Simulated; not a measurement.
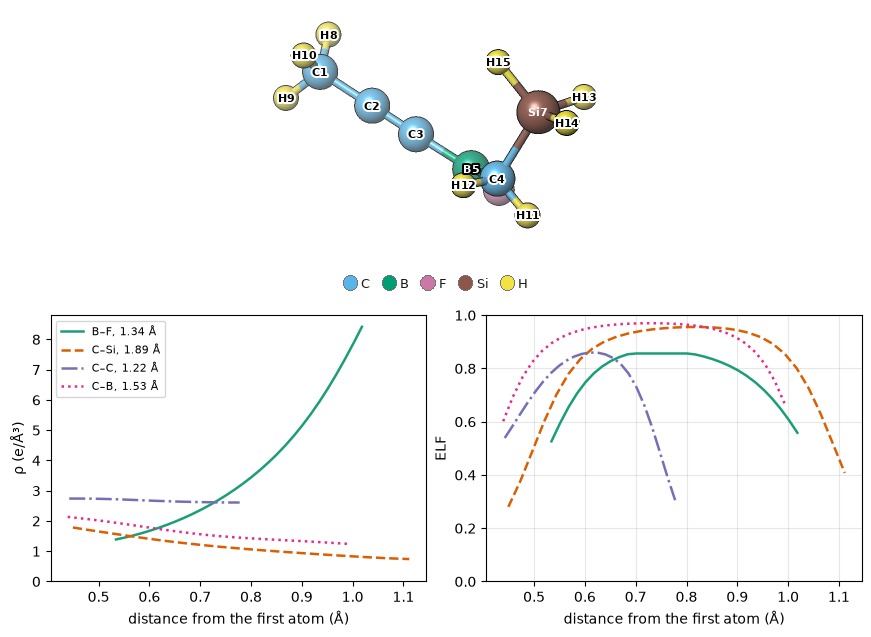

Figure. C₄H₈BFSi. Electron density and ELF along straight lines between neighbouring atoms. The curves leave out the atomic cores. The structure is drawn too.

Geometry: PBE0-D3(BJ)/def2-SVP.

Computed with isolated molecule in a Gaussian basis; Kohn-Sham density functional theory, functional PBE0.

The calculation's input:

```
crystal:
  periodic: [false, false, false]
  atoms:
    - {symbol: C, position_ang: [0.421499, -4.319348, -0.052282]}
    - {symbol: C, position_ang: [0.396754, -2.902906, -0.358823]}
    - {symbol: C, position_ang: [0.364066, -1.712892, -0.624765]}
    - {symbol: C, position_ang: [1.321527, 0.778358, -0.181857]}
    - {symbol: B, position_ang: [0.363028, -0.211330, -0.904926]}
    - {symbol: F, position_ang: [-0.536892, 0.269633, -1.766486]}
    - {symbol: Si, position_ang: [0.676948, 1.166998, 1.553906]}
    - {symbol: H, position_ang: [-0.560616, -4.653870, 0.317157]}
    - {symbol: H, position_ang: [0.654319, -4.906995, -0.954216]}
    - {symbol: H, position_ang: [1.175509, -4.554728, 0.714472]}
    - {symbol: H, position_ang: [1.413083, 1.730104, -0.729251]}
    - {symbol: H, position_ang: [2.320177, 0.335604, -0.036692]}
    - {symbol: H, position_ang: [-0.714005, 1.709895, 1.488571]}
    - {symbol: H, position_ang: [1.553213, 2.185194, 2.210733]}
    - {symbol: H, position_ang: [0.668607, -0.068898, 2.392384]}
basis:
  gaussian: {orbitals: def2-SVPD}
hamiltonian: {xc: {name: PBE0}}
output: {forces: true, orbitals: {seedname: orbitals}}
```

Run with:

```sh
dft run input.yaml --threads 4 --pin off --max-ram 7830MiB --events-out events.jsonl --progress --plain --runs-dir runs
```

### What kind of bonding do the profiles show?

B–F (1.34 Å): ρ is about 2.1 e/Å³ halfway; the ELF peaks at about 0.85 between the atoms: a polar covalent bond.
C–Si (1.89 Å): ρ at the midpoint is about 0.89 e/Å³; the ELF peaks at about 0.95 between the atoms (a shared electron pair).
C–C (1.22 Å): ρ is about 2.7 e/Å³ halfway; the ELF peaks at about 0.85 between the atoms; a short, multiple covalent bond.
C–B (1.53 Å): ρ at the midpoint is about 1.5 e/Å³; the ELF peaks at about 1 between the atoms, as expected for localised, covalent bonding.

The run behind this (15 atoms in its input) took 5.1 s on 4 threads of Arm Neoverse V2. The host was shared, and the program was a development build.
